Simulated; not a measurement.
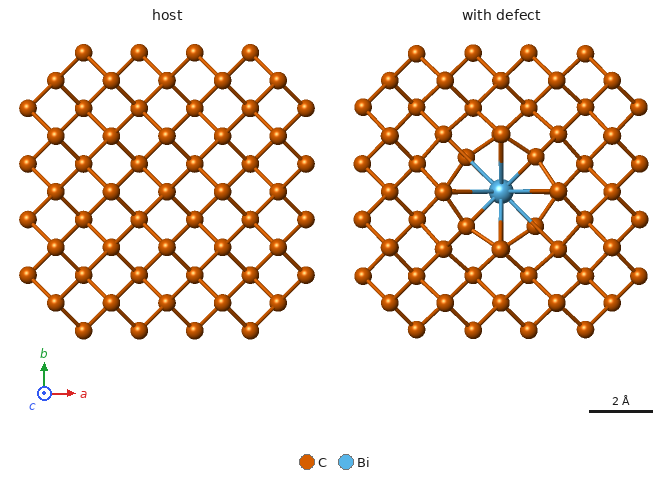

Left: perfect C. Right: the same region with one point defect, after relaxing the atoms in a supercell of 64 sites. The picture is a ball-and-stick view of the atoms within 5.4 Å of one point, in a slice 5.0 Å thick across the line of sight, seen along the c axis.

These are results of an electronic-structure code, DFT, PBEsol, PAW, plane waves, not measurements. (plane-wave cutoff 420 eV; k-point mesh 1 × 1 × 1; mesh shifted by (0.25, 0.25, 0.25); no spin polarisation) Fermi-Dirac smearing of 0.01 eV. A uniform background neutralises the charged cell. The axes drawn are those of the host's conventional cell.

Q: Which defect is it?

A: A carbon atom is replaced by bismuth.

The charge state of the cell is +1.

Q: How does the lattice respond?

A: In the host the C atom has 4 C at 1.54 Å; the Bi atom ends with 4 C at 1.91 to 1.92 Å. Of the host's atoms, a carbon atom moves furthest from its site, by 0.39 Å.

Limits of the set-up: the periodic images lie only 7.1 Å apart, so the values are limited by the cell's size; the cell is charged, on a uniform background, and energies carry no finite-size correction.

The PBEsol relaxation behind this (64 atoms in its input) needed 23 s of wall time on one NVIDIA H100 GPU, with 2 threads of AMD EPYC 7R13. The command was `dft run in.yaml --threads 2 --pin off --max-ram 30400MiB --runs-dir r --events-out ev --progress --plain --backend cuda --devices 0, --max-vram 18GiB`. The machine was shared, so the time is rough. The program was a development build.
